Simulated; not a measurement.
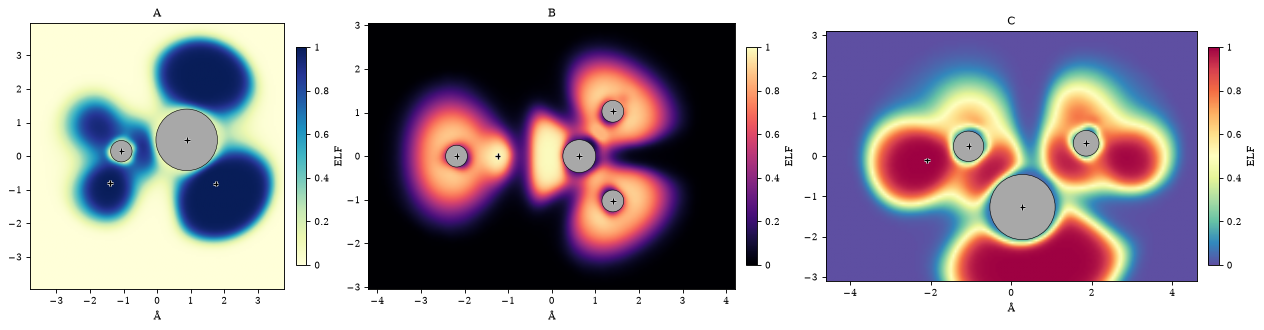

The electron localisation function of 3 systems, each on a plane through atoms (crosses mark nuclei in the plane; grey discs cover the cores).

Level of theory: RKS PBE0-D4/def2-TZVPP.

System 1: CH6AlN, the plane of atoms N2, Al1 and C4. The product side of a reaction path; geometry: PBE0-D4/def2-TZVP.

```tsv
atom	x (Å)	y (Å)	z (Å)
Al	-0.7134	-0.0940	-1.3966
N	-0.5640	-1.2748	0.4992
H	-1.1505	-0.8330	1.2027
C	0.5347	1.2315	-0.5258
H	-0.8831	-2.2309	0.3913
H	0.3852	-1.2874	0.8632
H	1.5169	0.7770	-0.3233
H	0.1530	1.5996	0.4383
H	0.7208	2.1120	-1.1491
```

System 2: GaH6N, the plane of atoms N2, Ga1 and H3. A transition-state structure; geometry: PBE0-D4/def2-TZVP.

```xyz
8

Ga   -0.8020    0.3346   -0.4317
N     1.0562   -0.0312    0.1307
H    -1.2116   -0.4015   -1.7449
H    -1.3884    1.6477    0.1732
H     0.0301   -0.7533    0.8094
H    -0.9294   -0.9447    0.9248
H     1.6740   -0.5299   -0.4937
H     1.5711    0.6784    0.6324
```

System 3: CF2···HF, the molecular plane. The reactant side of a reaction path; geometry: PBE0-D4/def2-TZVP.

```xyz
5

C     0.2210   -0.4254   -0.4093
F    -0.0566   -1.6780   -0.4408
F     1.0400   -0.2111   -1.3738
H    -0.4374    0.8398    0.8063
F    -0.7669    1.4748    1.4176
```

Q: Match each panel to its system.

A: Panel A is system 2, GaH6N: the plane holds Ga, N and H. Ga–N (1.98 Å): the ELF peaks at about 0.90 in the valence shell of N, 0.6 Å from its nucleus, and is about 0.35 at the midpoint. Panel B is system 3, CF2···HF: the plane holds C, F and H. C1···H4 (1.87 Å): the ELF dips to about 0.25 between them. Panel C is system 1, CH6AlN: the plane holds Al, N, C and H. C–Al (2.02 Å): the ELF peaks at about 0.95 between the atoms, as expected for a polar covalent bond.

Time and hardware: 3 timed runs behind this (PBE0-D4/def2-TZVPP; inputs of 5 to 9 atoms) took 1.1 to 2.6 s of wall time each, on 2 threads of Intel Xeon 6975P-C or Intel Xeon Platinum 8375C (where recorded). Launch command: `dft run in.yaml --threads 2 --pin off --events-out ev --progress --plain --max-ram 4352MiB`. Some hosts were shared with other jobs. The program was a development build.
